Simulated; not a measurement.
# How the atoms of NbTe₂ vibrate

A single layer of NbTe₂ with a hexagonal cell, 3.7 Å from its lowest to its highest nuclei, with a = 3.591 Å in the plane. Drawn are three of the zone-centre modes. The arrows give direction and relative size of each atom's displacement. Modes computed with LDA by linear response (a plane-wave cutoff of 420 eV and 12 × 12 × 1 k-points).

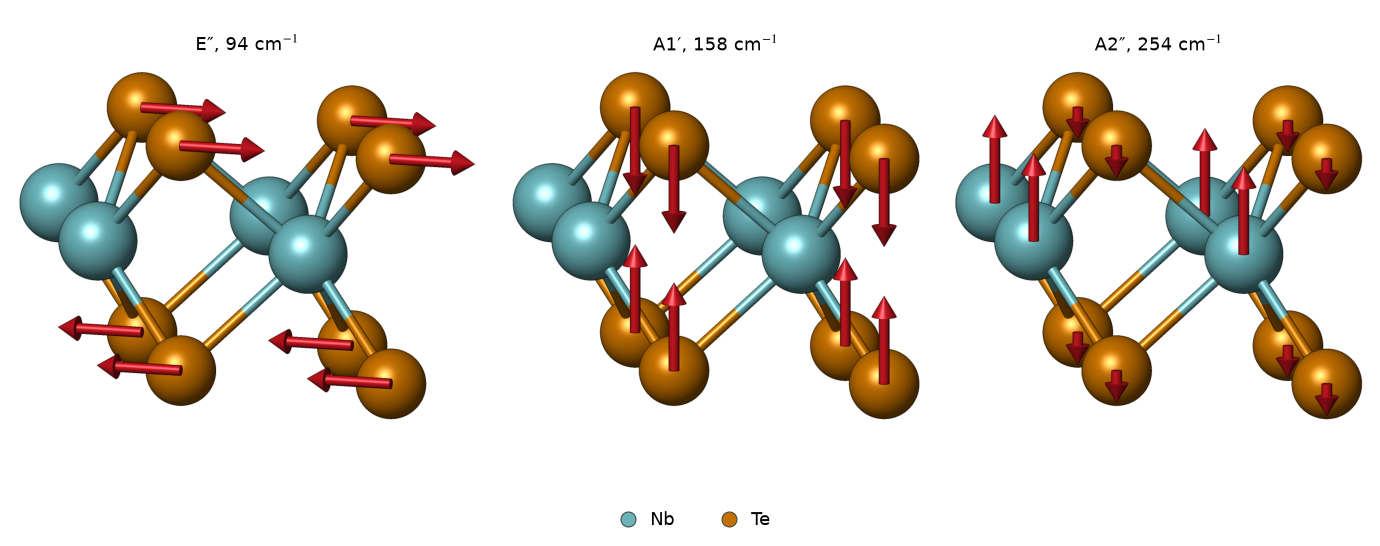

The E″ mode at 94 cm⁻¹ is twofold, so the motion can also point elsewhere; in it the Nb atom stays at rest and the Te atoms move. The A1′ mode at 158 cm⁻¹: the Nb atom stays at rest and the Te atoms move. The A2″ mode at 254 cm⁻¹: Nb has 73 % of the kinetic energy.

Measured cost: 3.6 min on 2 threads of Arm Neoverse V1, shared host (DFPT phonons, LDA, NbTe2, 3 atoms, k-mesh 12×12×1, cutoff 420 eV).
